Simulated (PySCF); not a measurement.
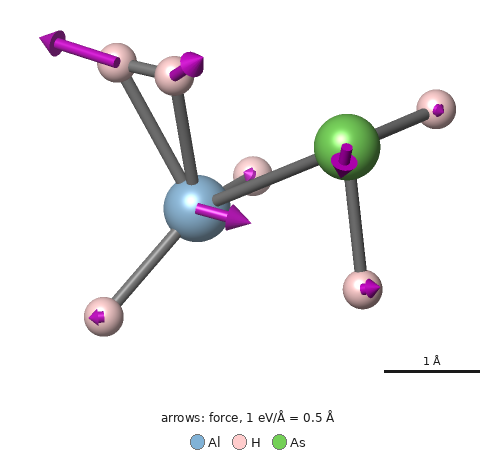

Starting geometry of AlAsH6 (started from a transition state, displaced along its imaginary mode) with the computed forces as purple arrows. The picture is a ball-and-stick view, seen at a tilt.

All numbers below come from RKS PBE0-D4/def2-TZVP, density fitting (PySCF). 

Q: Is this structure relaxed? If not, where do the atoms go?

A: It isn't relaxed: the largest force vector, on an H atom, is 2.06 eV/Å. The final displacements follow the starting forces only in part (cosine between the two patterns 0.36). The energy falls by 75.1 kJ/mol in 22 geometry steps. An H atom moves most after the best rigid fit: 0.77 Å. By element the largest moves are H 0.77 Å, As 0.33 Å, Al 0.26 Å. Among the contacts that change: As–H 2.222 → 3.142 Å, Al–H 1.715 → 2.236 Å, Al–H 1.827 → 2.243 Å, Al–As 2.631 → 2.444 Å. Bonds break: Al–H (1.72 → 2.24 Å). Bond angles that change, for instance: Al–As–H 71.2° → 90.5°, Al–As–H 82.3° → 90.9°, H–Al–As 111.1° → 119.4°. Among other motions, groups turn about Al–As by about 25°.

A run of the PBE0-D4/def2-TZVP calculation behind this (8 atoms in its input) needed 3.3 min on 4 threads of Intel Xeon Platinum 8175M. The host was shared, so the time is rough.
